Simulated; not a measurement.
# C6H4O2 (p-benzoquinone): PBE/6-31G(d) (spherical functions)

Aim: the electronic atomisation energy of C6H4O2 (p-benzoquinone) at PBE/6-31G* (spherical functions), from 4 runs. 

The results are computed with an electronic-structure code.

28 further runs of the same task are left out: 28 set aside as unsound or not needed. Runs told in other sessions of the task aren't counted.

## (1) The molecule

C6H4O2 has 12 atoms, charge 0, and is taken as a singlet. As SMILES, `O=C1C=CC(=O)C=C1`. The coordinates come from a PBE0-D4/def2-TZVP relaxation.

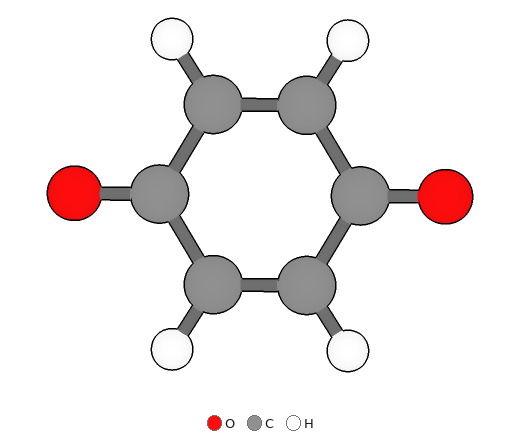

The structure, seen from a chosen angle (oxygen red, carbon grey, hydrogen white).

## (2) The energy at PBE/6-31G(d) (spherical functions)

run.yaml

```yaml
crystal:
  periodic: [false, false, false]
  atoms:
    - symbol: O
      position_ang: [0.965660, -1.556030, 1.911360]
    - symbol: C
      position_ang: [0.522820, -0.842710, 1.035370]
    - symbol: C
      position_ang: [0.896790, 0.583380, 0.945150]
    - symbol: C
      position_ang: [0.410720, 1.367060, -0.017890]
    - symbol: C
      position_ang: [-0.522550, 0.842630, -1.035580]
    - symbol: O
      position_ang: [-0.964520, 1.555670, -1.912230]
    - symbol: C
      position_ang: [-0.897020, -0.583310, -0.944970]
    - symbol: C
      position_ang: [-0.410940, -1.366990, 0.018060]
    - symbol: H
      position_ang: [1.582960, 0.942230, 1.704310]
    - symbol: H
      position_ang: [0.668520, 2.416560, -0.107430]
    - symbol: H
      position_ang: [-1.583450, -0.942080, -1.703940]
    - symbol: H
      position_ang: [-0.668990, -2.416420, 0.107790]
basis:
  gaussian: {orbitals: 6-31G_st_-spherical.json}
magnetization: {spin_polarized: false, initial_magnetization: 0}
hamiltonian: {xc: pbe}
output: {orbitals: {seedname: orbitals}}
accuracy: high
```

The basis set 6-31G* is read from a file made from the Basis Set Exchange's data (not shown).

Command:

```bash
dft run run.yaml --threads 1 --pin off --max-ram 3480MiB --events-out events.jsonl --progress --plain --runs-dir runs
```

Log:

```text
Warning: RAYON_NUM_THREADS=1 ignored (pool sized by the plan → 1); use --threads N
Functional definition: PBE
  name "PBE"
  parameter kappa = 0.804
  parameter beta = 0.06672455060314922
  exchange = pbe_x(kappa = kappa, mu = beta*pi^2/3)
  correlation = pbe_c(beta = beta)
2904 factors; integrals over basis functions are off by at most 4.2e-9 eV
mean field evaluation 1: about -10358.8279 eV, gradient 6.4e1 eV
mean field evaluation 2: about -10347.3259 eV, gradient 1.0e2 eV
mean field evaluation 4: about -10367.4994 eV, gradient 5.1e0 eV
mean field evaluation 8: about -10367.5372 eV, gradient 5.3e-1 eV
mean field evaluation 16: about -10367.5378 eV, gradient 4.9e-5 eV
mean field -10367.53784086 eV, -380.9999882819 hartree, gradient 8.5e-9 eV, S^2 0.000000; 0 other end points of the search recorded, 0 dependent functions left out
reference -10367.53784295 eV, -380.9999883589 hartree; 28, 28 occupied and 92, 92 virtual orbitals, 2904 factors
Total energy: -10367.53784295 eV, -380.9999883589 hartree
```

Run time: 7.2 s. Hardware: 1 thread of AMD EPYC 9R45 (Zen 5), shared host; peak memory 0.43 GiB.

## (3) The C atom

run.yaml

```yaml
crystal:
  periodic: [false, false, false]
  atoms:
    - {symbol: C, position_ang: [0.000000, 0.000000, 0.000000]}
basis:
  gaussian: {orbitals: 6-31G_st_-spherical.json}
magnetization: {spin_polarized: true, initial_magnetization: 2}
hamiltonian: {xc: {name: PBE}}
accuracy: high
```

The basis set 6-31G* is read from a file made from the Basis Set Exchange's data (not shown).

Command:

```bash
dft run run.yaml --threads 1 --pin off --max-ram 3480MiB --events-out events.jsonl --progress --plain --runs-dir runs
```

Log (excerpt; [...] marks lines left out):

```text
Warning: RAYON_NUM_THREADS=1 ignored (pool sized by the plan → 1); use --threads N
[... 6 set-up lines as earlier in the session ...]
96 factors; integrals over basis functions are off by at most 1.1e-9 eV
mean field evaluation 1: about -1027.9528 eV, gradient 4.6e0 eV
mean field evaluation 2: about -1028.0508 eV, gradient 2.1e0 eV
mean field evaluation 4: about -1028.0821 eV, gradient 2.5e-1 eV
mean field evaluation 8: about -1028.0821 eV, gradient 3.3e-5 eV
mean field evaluation 16: about -1028.0821 eV, gradient 5.4e-2 eV
mean field evaluation 32: about -1028.0821 eV, gradient 1.4e-8 eV
mean field -1028.08208419 eV, -37.7813197351 hartree, gradient 1.4e-8 eV, S^2 2.001489; 2 other end points of the search recorded, 0 dependent functions left out
reference -1028.08208551 eV, -37.7813197834 hartree; 4, 2 occupied and 10, 12 virtual orbitals, 96 factors
Total energy: -1028.08208551 eV, -37.7813197834 hartree
```

Run time: 0.26 s. Hardware: 1 thread of AMD EPYC 9R45 (Zen 5), shared host.

## (4) The H atom

run.yaml

```yaml
crystal:
  periodic: [false, false, false]
  atoms:
    - {symbol: H, position_ang: [0.000000, 0.000000, 0.000000]}
basis:
  gaussian:
    orbitals: "6-31G*"
magnetization:
  spin_polarized: true
  initial_magnetization: 1
hamiltonian:
  xc: {name: PBE}
accuracy: high
```

Run the same way, it converges to -0.49743 Eh (log not shown).

## (5) The O atom, same level

run.yaml

```yaml
crystal:
  periodic: [false, false, false]
  atoms:
    - symbol: O
      position_ang: [0.000000, 0.000000, 0.000000]
basis:
  gaussian: {orbitals: 6-31G_st_-spherical.json}
total_charge: 0
magnetization: {spin_polarized: true, initial_magnetization: 2}
hamiltonian: {xc: {name: PBE}}
accuracy: high
```

The basis set 6-31G* is read from a file made from the Basis Set Exchange's data (not shown).

Run the same way, it converges to -74.97241 Eh (log not shown).

## (6) Summary of results

Level: PBE/6-31G* (spherical functions).

| quantity | value |
| --- | --- |
| molecule: total energy | -380.99999 Eh |
| molecule: HOMO energy | -5.88 eV |
| molecule: LUMO energy | -4.14 eV |
| molecule: HOMO–LUMO gap | 1.74 eV |
| C atom: total energy | -37.78132 Eh |
| C atom: ⟨S²⟩ | 2.001 |
| H atom: total energy | -0.49743 Eh |
| H atom: ⟨S²⟩ | 0.750 |
| O atom: total energy | -74.97241 Eh |
| O atom: ⟨S²⟩ | 2.002 |
| electronic atomisation energy | 64.696 eV |

In words: Taking the molecule apart into free atoms costs 64.70 eV (6242 kJ/mol), before zero-point energy and without spin-orbit coupling.
